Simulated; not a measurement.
CH7NSi

| atom | x (Å) | y (Å) | z (Å) |
| --- | --- | --- | --- |
| Si | 0.0350 | -0.0172 | -0.1042 |
| H | -0.1343 | -0.1521 | 1.3858 |
| N | 1.6780 | 0.0723 | -0.6630 |
| H | 2.2394 | -0.7728 | -0.6646 |
| H | 2.2468 | 0.8626 | -0.3781 |
| C | -0.8804 | 1.5260 | -0.6469 |
| H | -1.9360 | 1.4822 | -0.3363 |
| H | -0.4388 | 2.4278 | -0.1934 |
| H | -0.8411 | 1.6395 | -1.7408 |
| H | -0.5548 | -1.2485 | -0.7173 |

Level of theory: RKS PBE0/def2-SVP.

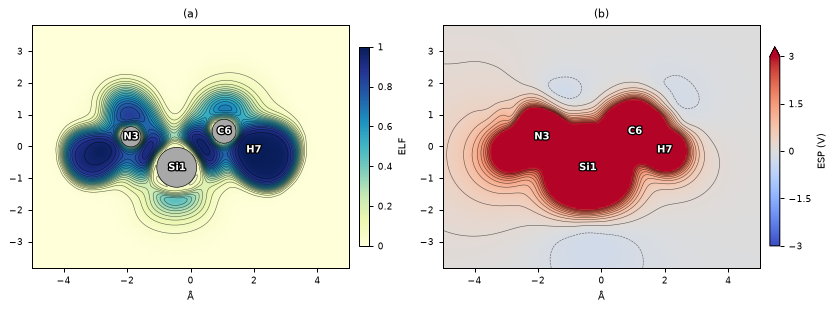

Figure 1. (a) ELF; (b) molecular electrostatic potential on the plane of atoms Si1, C6 and H7. Grey discs cover the atomic cores in the ELF map.

Question: Describe what can be read from this map.

Answer: The plane passes through Si, N, C and H nuclei. Si–N (1.74 Å): the ELF peaks at about 0.90 between the atoms; a shared but strongly polarised pair. C–Si (1.87 Å): the ELF peaks at about 0.95 between the atoms (a covalent bond). C–H (1.10 Å): the ELF climbs to about 1 towards the hydrogen, as it does in any bond to H (a covalent bond by its length). The potential has no marked negative region in this plane.

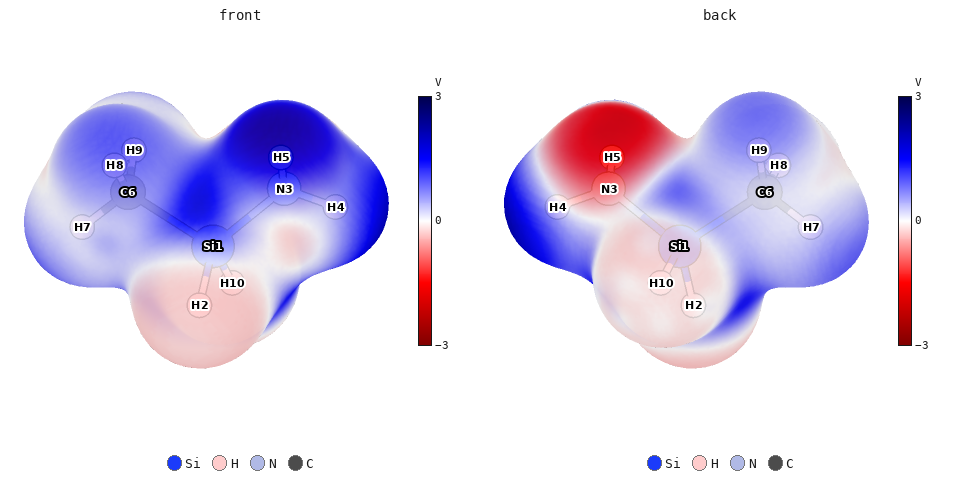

Figure 2. The electrostatic potential painted on the density surface at 0.004 e/bohr³, seen from the front and from behind; red is negative and blue positive.

Question: Which sites attract a positive test charge, and which a negative one?

Answer: A positive charge is drawn to the negative regions and a negative charge to the positive ones. The most negative region (about −1.7 V) lies over N3, the most positive (about +2.1 V) over H4 and H5. N3 is a likely acceptor of a hydrogen bond.

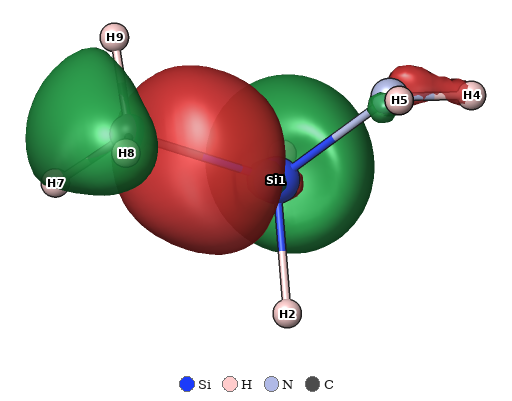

Figure 3. The HOMO−1 at ±0.15 Å⁻³ᐟ² (green and red are the two phases), seen at an oblique angle.

Question: Where does this orbital lie, and at what energy?

Answer: Its weight (Hirshfeld) is mainly on C6 (about 30 %), Si1 (about 30 %) and H10 (about 25 %). Its energy is −8.93 eV.

Time and hardware: the PBE0/def2-SVP relaxation behind this (10 atoms in its input) took 27 s of wall time on one thread of Arm Neoverse V2, with a peak memory of 0.14 GiB. Command: `dft run input.yaml --threads 1 --pin off --max-ram 2048MiB --backend cpu --events-out ev --progress --plain --runs-dir out`. The host was shared, and the program was a development build.
